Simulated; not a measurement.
# Where the states of ionic liquid BMIM+ Br- with water at 350 K lie

Ionic liquid BMIM+ Br- with water at 350 K. The cell, 148 atoms, is a snapshot of molecular dynamics with a classical force field. A PBE calculation by the program (a plane-wave cutoff of 420 eV and the Γ point alone). The curves show what each element contributes.

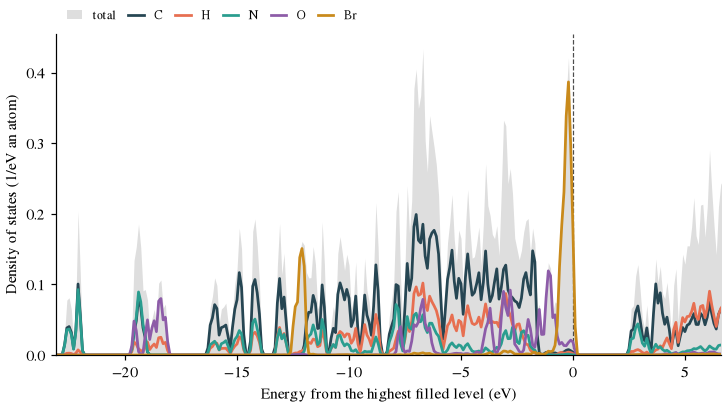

The gap between the highest filled and the lowest empty level is 2.6 eV. Only the Γ point was run; other k-points may narrow this a little. The uppermost 1.5 eV of filled states are mostly Br p (about 70 %), then O p (25 %). In the first eV above the gap, C p has the largest share (about 55 %). Above the gap the curves fall short of the total, since atomic orbitals describe the empty states only in part. PBE as a rule gives too small a gap. Another cell of the same composition would give somewhat different levels, above all at the edges of the gap, where single levels can stand apart from the rest.

The run (SCF and DOS, PBE+D3(BJ), H87C40Br5N10O6, 148 atoms, k-mesh 1×1×1, cutoff 420 eV) took 6.8 s on 8 threads of Intel Xeon Platinum 8488C (Sapphire Rapids), shared host.
